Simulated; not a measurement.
Consider armchair BP nanoribbon (N = 9, H edges).

The structure is that after relaxation.

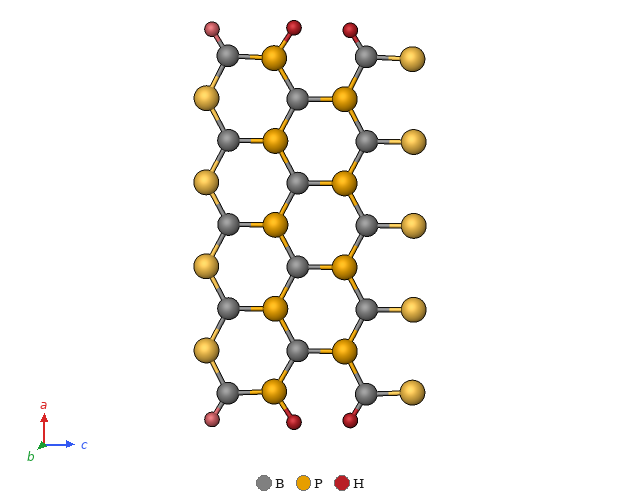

The structure (boron grey, phosphorus orange, hydrogen red). Some periodic images of atoms are drawn too.

The cell holds 22 atoms: 9 B, 9 P and 4 H. Cell: a = 22.277 Å, b = 7.000 Å, c = 5.357 Å, α = 90.0°, β = 90.0°, γ = 90.0°. Vacuum lies along a and b. The structure's axis is c.

```xyz
22
Lattice="22.2770 0.0000 0.0000 0.0000 7.0000 0.0000 0.0000 0.0000 5.3569" Properties=species:S:1:pos:R:3
B     4.6089    3.5000    5.3257
B     7.8830    3.5000   -0.0066
B    11.1383    3.5000   -0.0039
B    14.3937    3.5000   -0.0066
B    17.6678    3.5000    5.3257
P     4.6849    3.5000    1.7589
P     7.8903    3.5000    1.8067
P    11.1383    3.5000    1.8096
P    14.3864    3.5000    1.8067
P    17.5918    3.5000    1.7589
H     3.5049    3.5000    2.5278
H    18.7718    3.5000    2.5278
B     6.2696    3.5000    2.6745
B     9.5159    3.5000    2.6767
B    12.7608    3.5000    2.6767
B    16.0071    3.5000    2.6745
P     6.2545    3.5000    4.4964
P     9.5133    3.5000    4.4866
P    12.7634    3.5000    4.4866
P    16.0222    3.5000    4.4964
H     3.5869    3.5000    4.7095
H    18.6897    3.5000    4.7095
```

Computed with an electronic-structure code: DFT PBE, plane waves, PAW; relaxation at a fixed period. Run with stretch 0.96, cutoff 420 eV, 1×1×12 k-mesh, Fermi-Dirac occupations, smearing width 0.05 eV, PAW set soft 2. Values taken over the cell's volume include its vacuum.

Question: What does the calculation give for the electronic bands?

The 76 valence electrons fill 38 bands exactly, which allows a gap. The path shows a direct gap of 0.95 eV (valence top at Γ, conduction bottom at Γ).

The electronic bands at the labelled points (eV, zero at the Fermi level):

| point | band 35 | band 36 | band 37 | band 38 | band 39 | band 40 | band 41 | band 42 |
| --- | --- | --- | --- | --- | --- | --- | --- | --- |
| Γ | -1.23 | -0.99 | -0.87 | -0.48 | 0.48 | 0.84 | 0.96 | 1.07 |
| Z | -2.59 | -2.10 | -1.96 | -1.69 | 1.08 | 1.44 | 1.74 | 2.52 |

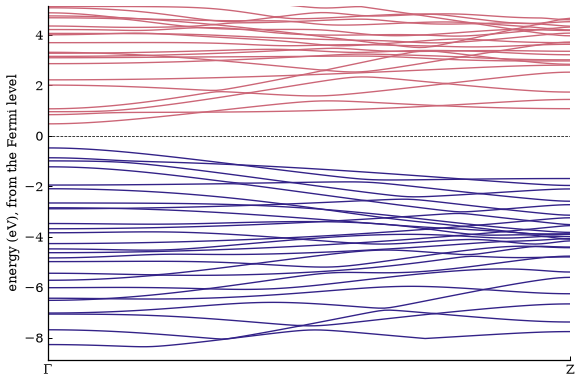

Electronic bands along the path; lines of filled and empty bands in two colours.

The run (relaxation of atoms and bands, PBE, B9P9H4, 22 atoms, k-mesh 1×1×12, cutoff 420 eV) took 2.2 min on 4 threads of Arm Neoverse V1, shared host.

[Logs are printed without paths, hosts, clocks, repeated set-up lines and the standing remarks that a program may print on its own settings, such as how far it seeks lower states.]

[Hosts, paths, dates, database ids (printed as entryN), source tags and the programs' standing remarks are cut or masked in the printed files.]
